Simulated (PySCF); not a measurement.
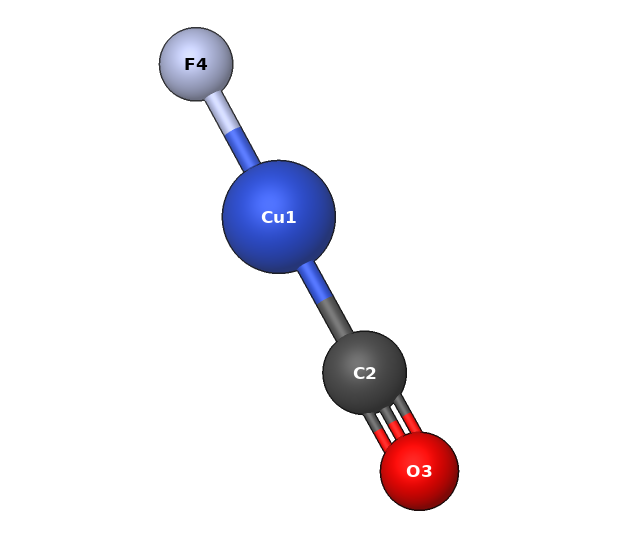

The species is neutral and a spin singlet. The geometry was computed by an optimisation with PBE0-D3(BJ)/def2-SVP. No frequency run is at hand to confirm it as a minimum. Properties computed with PBE/pcJ-1 (pcSseg-1 on Cu) indirect spin-spin coupling, non-relativistic, gas phase (PySCF 2.14.0). Isotopes: 13C, 19F, 17O.

Give the spin–spin coupling constants of these pairs, with the number of bonds between them: C2/O3, C2/F4, O3/F4.

```json
{"pair": "C2, O3", "bonds apart": "1", "J (Hz)": "23.4"}
{"pair": "C2, F4", "bonds apart": "2", "J (Hz)": "69.3"}
{"pair": "O3, F4", "bonds apart": "3", "J (Hz)": "−71.5"}
```

Density functionals are unreliable for couplings to fluorine, so those rows may be far off.

Cost: the PBE/pcJ-1 Cu:pcSseg-1 indirect spin-spin coupling run behind this (4 atoms in its input) needed 9.1 s (wall time) on one thread (processor not recorded).
